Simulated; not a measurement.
Input

```
crystal:
  periodic: [false, false, false]
  atoms:
    - {symbol: Si, position_ang: [0.778196, -0.834261, -0.771211]}
    - {symbol: H, position_ang: [0.490824, -1.508691, -2.055479]}
    - {symbol: N, position_ang: [-0.599935, 0.045006, -0.315333]}
    - {symbol: C, position_ang: [-0.752043, 0.701245, 0.968130]}
    - {symbol: H, position_ang: [-1.155558, 0.457515, -1.048573]}
    - {symbol: H, position_ang: [1.133901, -1.763218, 0.323994]}
    - {symbol: Cl, position_ang: [2.480492, 0.311576, -1.077490]}
    - {symbol: H, position_ang: [-0.200931, 0.143489, 1.728988]}
    - {symbol: H, position_ang: [-0.373485, 1.729708, 0.973386]}
    - {symbol: H, position_ang: [-1.801559, 0.717732, 1.273689]}
basis:
  gaussian: {orbitals: def2-TZVPP}
hamiltonian: {xc: pbe0, dispersion: d4}
output: {orbitals: {seedname: orbitals}}
```

Launched as:

```sh
dft run in.yaml --threads 4 --pin off --events-out ev --progress --plain --max-ram 9574MiB
```

The reactant side of a reaction path; geometry: PBE0-D4/def2-TZVP.

The calculation used RKS PBE0-D4/def2-TZVPP.

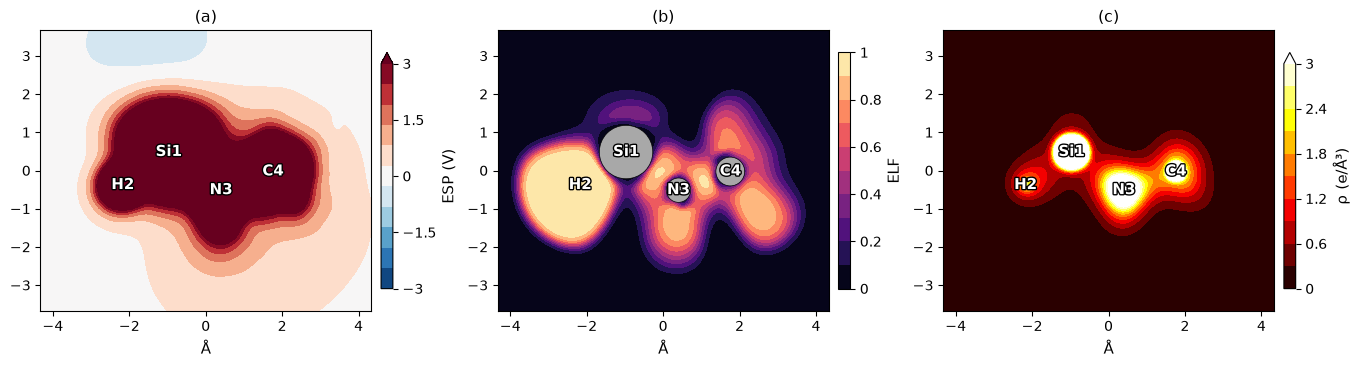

CH₆ClNSi. (a) electrostatic potential; (b) electron localisation function; (c) electron density on the plane of atoms H2, Si1 and N3. Grey discs cover the atomic cores in the ELF map.

Question: Interpret the plot.

Answer: The plane passes through Si, H, N and C nuclei. C–N (1.45 Å): ρ is about 1.9 e/Å³ halfway; the ELF peaks at about 0.90 between the atoms, as expected for localised, covalent bonding. Si–N (1.70 Å): the density is about 1.2 e/Å³ at the midpoint; the ELF peaks at about 0.90 between the atoms; a polar covalent bond. Si–H (1.48 Å): ρ is about 0.84 e/Å³ halfway; the ELF climbs to about 1 towards the hydrogen, as it does in any bond to H. Outside the dense part of the molecule the potential is most negative (−0.4 V) near Cl7, which lies off the plane.

Cost: the PBE0-D4/def2-TZVPP run behind this (10 atoms in its input) took 1.4 s on 4 threads of Intel Xeon 6975P-C. The host was shared, so the time is rough. The program was a development build.
